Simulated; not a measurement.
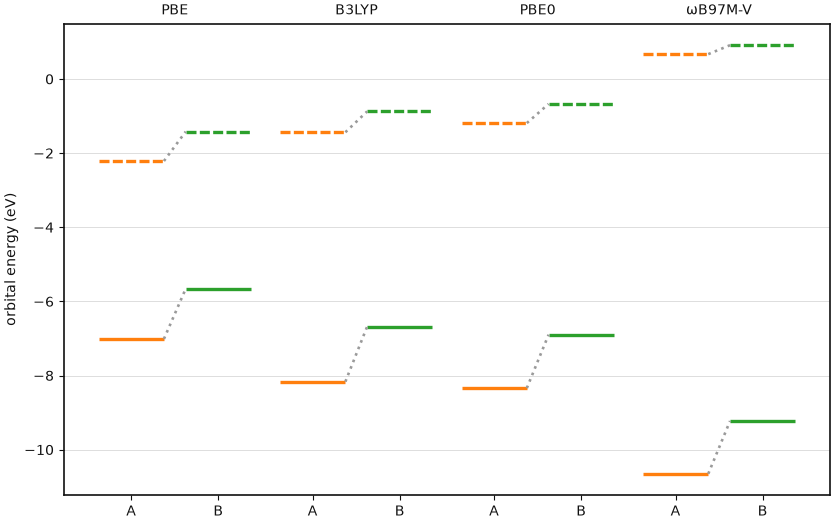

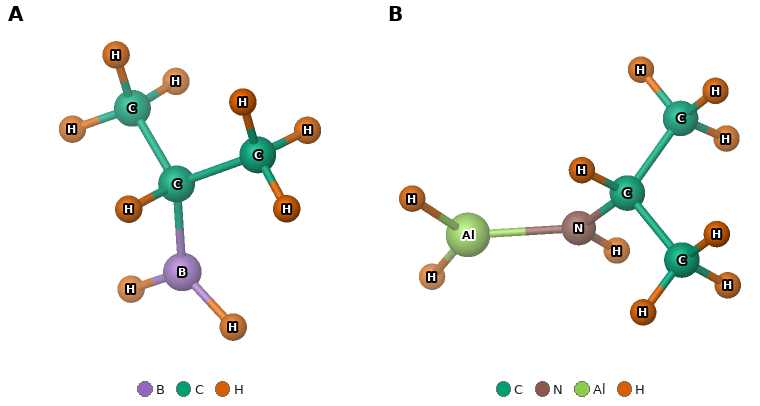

One change: A, C₃H₉B (SMILES BC(C)C), becomes B, C₃H₁₀AlN (SMILES CC(C)[NH][AlH2]). BH₂ on C is replaced by AlNH₃ (bound through N). HOMO (solid) and LUMO (dashed) computed in def2-TZVPP at PBE0-D4/def2-TZVP geometries, both minima by their frequencies, gas phase. Empty levels above zero depend strongly on the basis.

**What does the change do to HOMO and LUMO?**

PBE: the HOMO rises by 1.35 eV, the LUMO rises by 0.79 eV, and the separation goes from 4.80 to 4.24 eV. B3LYP: the HOMO rises by 1.49 eV, the LUMO rises by 0.56 eV, and the separation goes from 6.73 to 5.80 eV. PBE0: the HOMO rises by 1.44 eV, the LUMO rises by 0.52 eV, and the separation goes from 7.15 to 6.23 eV. ωB97M-V: the HOMO rises by 1.42 eV, the LUMO rises by 0.24 eV, and the separation goes from 11.32 to 10.14 eV.

**Do the functionals agree on the effect?**

They agree on the direction for both levels; the HOMO shift lies between 1.35 and 1.49 eV and the LUMO shift between 0.24 and 0.79 eV, while the separations themselves differ by up to 6.5 eV between functionals.

Note: one conformer of each flexible molecule.
